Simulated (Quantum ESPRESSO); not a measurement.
# Bands of Sb along high-symmetry lines

A single layer of Sb with a hexagonal cell, 1.6 Å from its lowest to its highest nuclei, with a = 4.127 Å in the plane. The plot shows bands computed with PBE in Quantum ESPRESSO (a plane-wave cutoff of 1197 eV). Dots are the computed points. Zero is the top of the valence band.

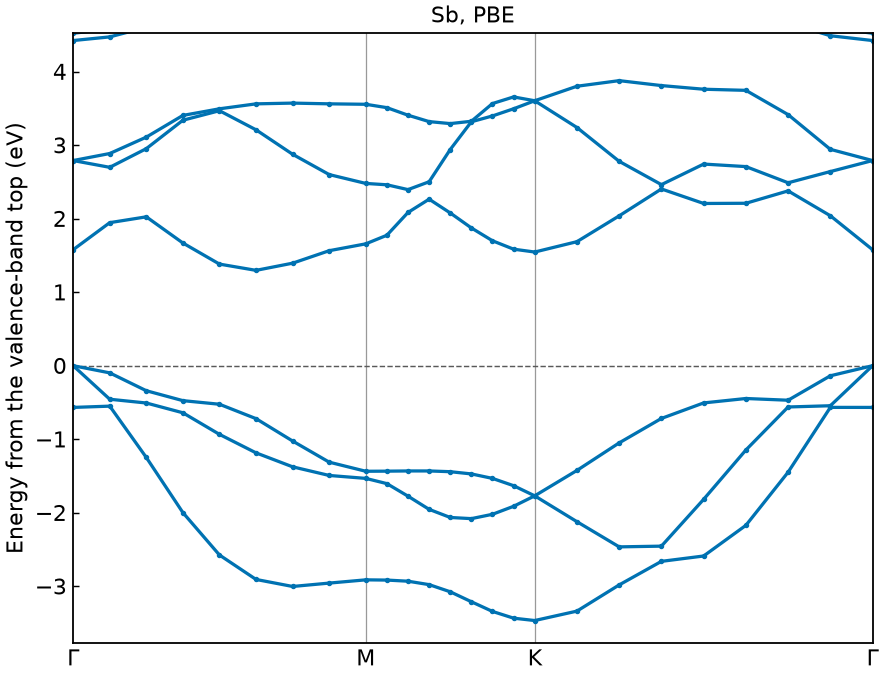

**Where on the path is the highest filled state?** At Γ.

**Where is the bottom of the conduction band?** Between M and Γ (about 37 % of the way from M).

**Is the gap on this path direct, and how large is it?** Indirect, 1.30 eV; the smallest vertical gap is 1.58 eV.

Gaps from PBE tend to fall short of measured ones, often by a third or more. Spin–orbit coupling is left out.

Measured cost of this study's runs, whether or not they are used above (Quantum ESPRESSO's pw.x, PBE, Sb, 2 atoms, cutoff 88 Ry), all on 8 MPI ranks of Arm Neoverse V1, shared host:

| run | k-mesh | wall time |
| --- | --- | --- |
| SCF | 9×9×1 | 19 s |
| bands at fixed density | – | 9.9 s |

Each time is that of one step. Some steps read the files of earlier runs, which need not all be listed here.

[This study's Quantum ESPRESSO runs used version 7.5.]
